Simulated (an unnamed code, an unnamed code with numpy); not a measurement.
# SiC (4H polytype, cell built by hand): band edges, effective masses and transport, part 3 of 3

Wanted: the gap, valleys, effective masses and constant-relaxation-time transport of SiC (4H polytype, cell built by hand).

unnamed code; DFT r2SCAN, scalar-relativistic, plane waves, PAW; PAW set soft_1.

So far. Step 5 (Bands over the whole zone): The path shows an indirect gap of 2.59 eV (valence top at Γ, conduction bottom at M). The least direct gap is 3.78 eV. Step 6 (Curvature at the band edges): The refined gap is 2.595 eV, 119 meV under the value on the ground-state mesh, which misses an extremum.

## 7. Transport from the interpolated bands (continued)

Rigid bands, constant relaxation time; rows that the mesh does not resolve are left out; y agrees with x. Transport, by row, the first 40 of 48 rows:

```csv
T (K),"doping (cm^-3, + holes)",mu - E_VBM (eV),S x (uV/K),S z (uV/K),sigma/tau x (1/(Ω m s)),sigma/tau z (1/(Ω m s)),kappa_e/tau x (W/(m K s)),kappa_e/tau z (W/(m K s)),S² sigma/tau x (W/(m K² s)),S² sigma/tau z (W/(m K² s)),"R_H, B along z (cm³/C)",Lorenz number (1e-8 V²/K²),conductivity mass (m_e),minority/majority carriers,mean S with tau ~ 1/DOS (uV/K)
300,-1.00e21,2.923,-47.8,-29.3,7.50e19,4.52e19,5.40e14,3.09e14,1.71e11,3.88e10,-0.00485,2.37,0.433,7.30e-51,-18
300,-3.00e20,2.779,-80.7,-59.4,2.16e19,1.89e19,1.63e14,1.33e14,1.41e11,6.65e10,-0.0174,2.47,0.409,6.50e-48,-19.8
300,-1.00e20,2.689,-110.6,-97.8,7.20e18,7.56e18,5.24e13,4.91e13,8.80e10,7.23e10,-0.0547,2.34,0.385,6.20e-46,-57.8
300,-3.00e19,2.627,-182.2,-173.5,2.22e18,2.46e18,1.43e13,1.43e13,7.35e10,7.39e10,-0.183,2.08,0.368,2.30e-44,-130.9
300,-1.00e19,2.588,-266.3,-258.6,7.47e17,8.40e17,4.58e12,4.67e12,5.29e10,5.62e10,-0.549,1.98,0.362,3.10e-43,-212.9
300,-3.00e18,2.553,-366.1,-358.7,2.25e17,2.55e17,1.35e12,1.39e12,3.02e10,3.28e10,-1.83,1.93,0.36,3.90e-42,-311.5
300,-1.00e18,2.524,-459.7,-452.4,7.51e16,8.51e16,4.48e11,4.61e11,1.59e10,1.74e10,-5.49,1.92,0.359,3.70e-41,-404.6
300,-1.00e17,2.464,-657.6,-650.3,7.51e15,8.52e15,4.47e10,4.60e10,3.25e9,3.60e9,-54.9,1.92,0.359,3.80e-39,-602.3
300,1.00e17,0.1765,803.1,811.6,2.22e15,2.05e15,1.23e10,1.38e10,1.43e9,1.35e9,75.9,1.97,1.3,3.80e-39,765.8
300,1.00e18,0.1169,604.7,613.3,2.22e16,2.05e16,1.23e11,1.38e11,8.13e9,7.71e9,7.59,1.97,1.3,3.80e-41,567.5
300,3.00e18,0.0882,510.1,518.9,6.67e16,6.15e16,3.70e11,4.14e11,1.74e10,1.66e10,2.52,1.97,1.3,4.10e-42,473
300,1.00e19,0.0563,406.6,416.2,2.23e17,2.06e17,1.24e12,1.39e12,3.69e10,3.56e10,0.753,1.98,1.3,3.60e-43,370.1
300,3.00e19,0.0257,312.8,324.4,6.76e17,6.20e17,3.79e12,4.19e12,6.61e10,6.53e10,0.247,1.99,1.29,3.70e-44,277.7
300,1.00e20,-0.0133,212.5,229.3,2.31e18,2.14e18,1.34e13,1.43e13,1.04e11,1.12e11,0.0702,2.03,1.25,2.40e-45,181.5
300,3.00e20,-0.0637,129.2,149.3,7.24e18,7.25e18,4.49e13,4.66e13,1.21e11,1.62e11,0.021,2.09,1.17,1.20e-46,103.7
300,1.00e21,-0.1613,66,67.2,2.45e19,2.96e19,1.70e14,1.85e14,1.07e11,1.33e11,0.0058,2.23,1.08,8.00e-49,42.1
600,-1.00e21,2.91,-91.7,-53.2,7.44e19,4.19e19,1.03e15,4.89e14,6.26e11,1.19e11,-0.00483,2.23,0.443,8.70e-26,-36.1
600,-3.00e20,2.756,-147.3,-110.7,2.19e19,1.73e19,3.21e14,2.08e14,4.76e11,2.12e11,-0.017,2.32,0.415,5.70e-24,-60.8
600,-1.00e20,2.657,-208.1,-175.2,7.26e18,6.67e18,1.10e14,7.77e13,3.14e11,2.05e11,-0.0528,2.33,0.399,1.20e-22,-118.1
600,-3.00e19,2.576,-294.7,-265.1,2.19e18,2.13e18,3.25e13,2.38e13,1.90e11,1.50e11,-0.178,2.28,0.39,1.90e-21,-207.3
600,-1.00e19,2.513,-383.9,-355.4,7.31e17,7.24e17,1.08e13,7.96e12,1.08e11,9.15e10,-0.536,2.25,0.387,1.90e-20,-297.3
600,-3.00e18,2.449,-485.7,-457.6,2.20e17,2.19e17,3.22e12,2.39e12,5.18e10,4.58e10,-1.79,2.24,0.386,2.20e-19,-399.4
600,-1.00e18,2.392,-579.8,-551.9,7.32e16,7.31e16,1.07e12,7.97e11,2.46e10,2.23e10,-5.37,2.23,0.385,2.00e-18,-493.6
600,-1.00e17,2.272,-777.9,-750.1,7.32e15,7.32e15,1.07e11,7.97e10,4.43e9,4.12e9,-53.7,2.23,0.385,2.00e-16,-691.8
600,1.00e17,0.4031,887.3,899,2.38e15,2.45e15,2.68e10,2.58e10,1.87e9,1.98e9,64.6,1.84,1.17,2.00e-16,846.6
600,1.00e18,0.2839,688.9,700.6,2.38e16,2.45e16,2.69e11,2.58e11,1.13e10,1.20e10,6.46,1.84,1.17,2.00e-18,648.2
600,3.00e18,0.227,594.3,606,7.13e16,7.36e16,8.06e11,7.74e11,2.52e10,2.70e10,2.15,1.84,1.17,2.20e-19,553.6
600,1.00e19,0.1642,490.7,502.3,2.38e17,2.46e17,2.69e12,2.58e12,5.73e10,6.20e10,0.645,1.84,1.17,2.00e-20,450.1
600,3.00e19,0.1058,396.5,408,7.15e17,7.41e17,8.12e12,7.77e12,1.12e11,1.23e11,0.214,1.84,1.17,2.10e-21,356.1
600,1.00e20,0.0379,294.5,305.1,2.40e18,2.52e18,2.76e13,2.62e13,2.08e11,2.34e11,0.0632,1.86,1.16,1.70e-22,254.8
600,3.00e20,-0.0346,205.3,212.3,7.27e18,7.87e18,8.65e13,8.12e13,3.06e11,3.55e11,0.0204,1.89,1.13,1.40e-23,166.7
600,1.00e21,-0.1476,121,113.4,2.44e19,2.76e19,3.12e14,2.94e14,3.58e11,3.56e11,0.00601,2,1.11,4.70e-25,84.1
900,-1.00e21,2.891,-127.1,-74.7,7.37e19,3.78e19,1.43e15,5.72e14,1.19e12,2.11e11,-0.00482,2.06,0.457,2.90e-17,-58
900,-3.00e20,2.721,-199.6,-149.3,2.20e19,1.52e19,4.54e14,2.28e14,8.76e11,3.40e11,-0.0167,2.13,0.428,8.50e-16,-101.9
900,-1.00e20,2.606,-276.4,-227.6,7.31e18,5.72e18,1.57e14,8.49e13,5.58e11,2.96e11,-0.0511,2.18,0.416,1.10e-14,-171.4
900,-3.00e19,2.5,-371.6,-324,2.19e18,1.80e18,4.76e13,2.64e13,3.03e11,1.89e11,-0.172,2.19,0.41,1.50e-13,-265.5
900,-1.00e19,2.411,-463.6,-416.4,7.31e17,6.09e17,1.59e13,8.91e12,1.57e11,1.06e11,-0.517,2.19,0.408,1.40e-12,-357.3
900,-3.00e18,2.316,-566.3,-519.3,2.19e17,1.84e17,4.79e12,2.68e12,7.03e10,4.95e10,-1.73,2.19,0.408,1.60e-11,-460
900,-1.00e18,2.23,-660.7,-613.8,7.31e16,6.13e16,1.60e12,8.95e11,3.19e10,2.31e10,-5.18,2.19,0.407,1.40e-10,-554.4
900,-1.00e17,2.052,-859,-812.1,7.31e15,6.13e15,1.60e11,8.95e10,5.39e9,4.04e9,-51.8,2.19,0.407,1.40e-8,-752.7
```

Mean of the diagonal. Seebeck coefficient against p-type doping:

```csv
p-type doping (cm^-3),300 K (μV/K),600 K (μV/K),900 K (μV/K)
1.0e17,806,891,939
1.0e18,608,693,741
3.0e18,513,598,646
1.0e19,410,495,542
3.0e19,317,400,448
1.0e20,218,298,345
3.0e20,136,208,253
1.0e21,66.4,118,157
```

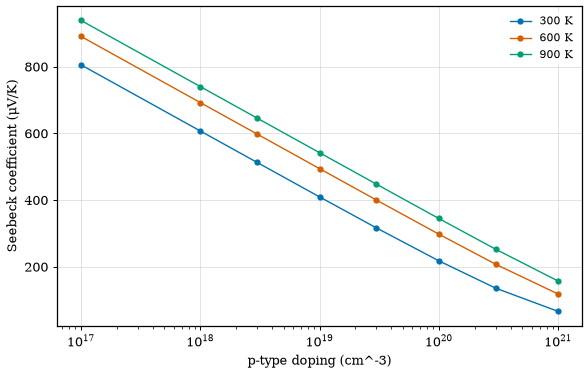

Seebeck coefficient, plotted against p-type doping.

The density of states by energy, zero at the valence-band maximum; read off at these points:

```csv
energy (eV),density of states (states/eV/cell)
-1.500,3.96
-1.250,3.55
-1.000,2.58
-0.750,1.92
-0.500,1.43
-0.250,0.986
0.000,0.09
0.250,0
0.500,0
0.750,0
1.000,0
1.250,0
1.500,0
1.750,0
2.000,0
2.250,0
2.500,0
2.750,0.181
3.000,0.668
3.250,0.928
3.500,1.11
3.750,1.51
3.940,2.75
4.000,2.43
```

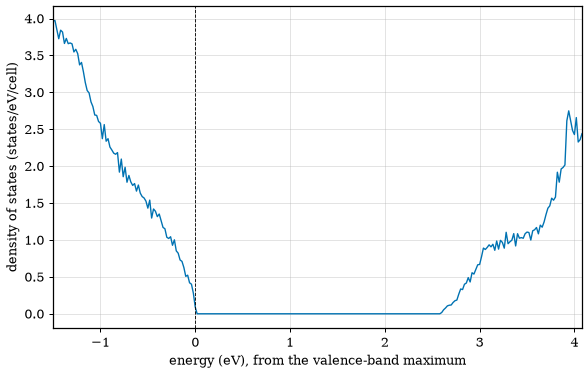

Density of states, plotted against energy.

Settings: bands on 18×18×6 points, 984 star functions (5 a point), sums on 120×120×33; no shift of the gap.

The thermal density-of-states mass of electrons, 0.75 mₑ, agrees with 0.74 mₑ from the curvature and the valley count.

## 8. Outcome

- gap: 2.595 eV, indirect
- valence-band maximum: Γ
- conduction-band minimum: M
- electron masses (mₑ): 0.277, 0.308, 0.537
- electron valleys: 3
- hole masses along [100], from the top branch down (mₑ): 3.19, 0.297, 1.4
- hole masses along [001], from the top branch down (mₑ): 1.55, 1.55, 0.195
- Seebeck coefficient at 300 K, n-type 1e19 cm⁻³ (x, y, z): -266, -266, -259 µV/K
- Seebeck coefficient at 300 K, p-type 1e19 cm⁻³ (x, y, z): 407, 407, 416 µV/K

**Reading.** SiC (4H polytype, cell built by hand) has an indirect gap of 2.60 eV at this level, from Γ to M, with conductivity masses of 0.34 mₑ (from the curvature) for electrons and 1.3 mₑ (thermal average) for holes. The conduction valley is anisotropic: its heaviest mass is 1.9 times its lightest. The valence top is 2-fold degenerate, so holes have several branches whose masses depend on direction. At 1e20 cm⁻³ and 300 K the power factor over τ is larger for holes, by a factor of 1.3; equal relaxation times are assumed, which favours heavy bands. Between 1e17 and 1e18 cm⁻³ the Seebeck coefficient of holes falls by 198 µV/K, the (k/e) ln 10 = 198 µV/K a decade of a non-degenerate gas. Semilocal functionals usually give gaps that are too small, and light masses that are too light along with them. The PAW files were made for PBE, whichever functional acts on the valence electrons. The cell was built by hand with ideal stacking and relaxed free-standing, without a substrate.

Wall times in the study that this comes from, which may hold more runs than are used here (unnamed code, r2SCAN, SiC, 8 atoms, cutoff 500 eV), all on 4 threads of Intel Xeon at 2.50GHz (Skylake/Cascade Lake), shared host:

| run | k-mesh | dense mesh | runs | wall time |
| --- | --- | --- | --- | --- |
| SCF | 6×6×2 | – | 1 | 10 s |
| cell relaxation | 9×9×2 | – | 2 | 22 to 59 s each |
| SCF, dense-mesh levels and bands, from a saved state | 9×9×2 | 18×18×6 | 1 | 32 s |
| SCF and states at listed k-points, from a saved state | 9×9×2 | – | 1 | 21 s |

Each time is that of one step. Some steps read the files of earlier runs, which need not all be listed here.

[Launcher and loader lines and one remark on files are left out of these logs.]

[Logs are printed without paths, hosts, clocks, repeated set-up lines and the standing remarks that a program may print on its own settings, such as how far it seeks lower states.]

[Hosts, paths, dates, database ids (printed as entryN), source tags and the programs' standing remarks are cut or masked in the printed files.]
